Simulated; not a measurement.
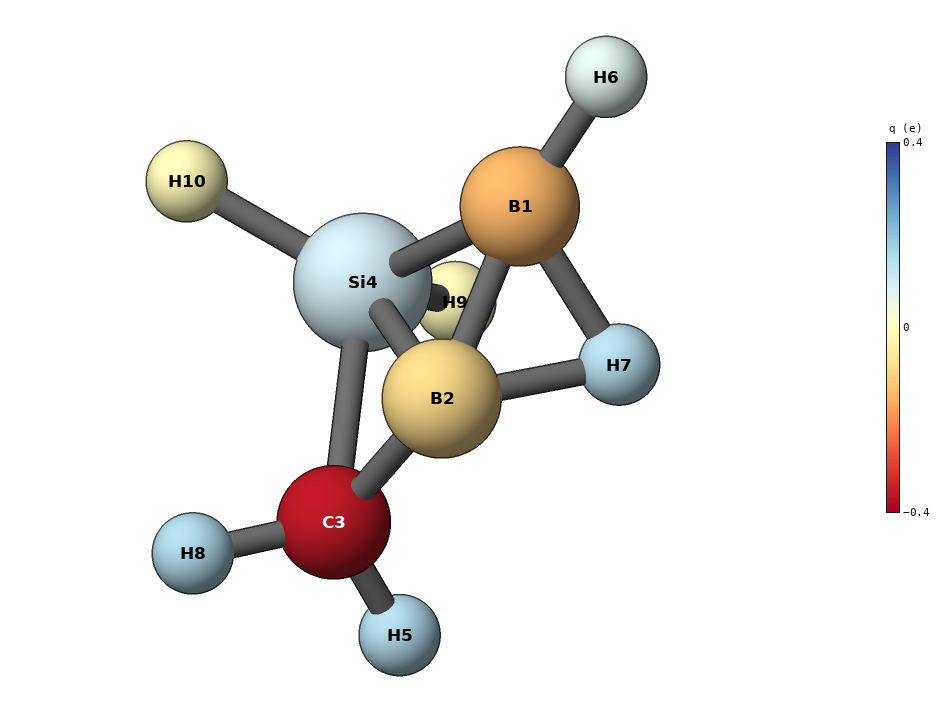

Atoms are coloured by their Mulliken charges. The geometry was computed by an optimisation with PBE0-D4/def2-TZVP. No frequency run is at hand to confirm it as a minimum. Level of theory: RKS PBE0-D4/def2-TZVP.

Question: Which atom carries the highest charge (most positive or least negative)?

Answer: H5, H8 (0.15 e).

Question: And the lowest?

Answer: C3 (−0.36 e).

Give the Mulliken charges atom by atom.

```tsv
atom	value (e)
B1	−0.14
B2	−0.08
C3	−0.36
Si4	0.10
H5	0.15
H6	0.07
H7	0.14
H8	0.15
H9	−0.01
H10	−0.01
```

Mulliken values depend strongly on the basis set and can even reverse the polarity of a bond.

Cost: a run of the PBE0-D4/def2-TZVP calculation behind this (10 atoms in its input) took 2.8 min of wall time on 2 threads of Intel Xeon Platinum 8259CL. The host was shared, and the program was a development build.
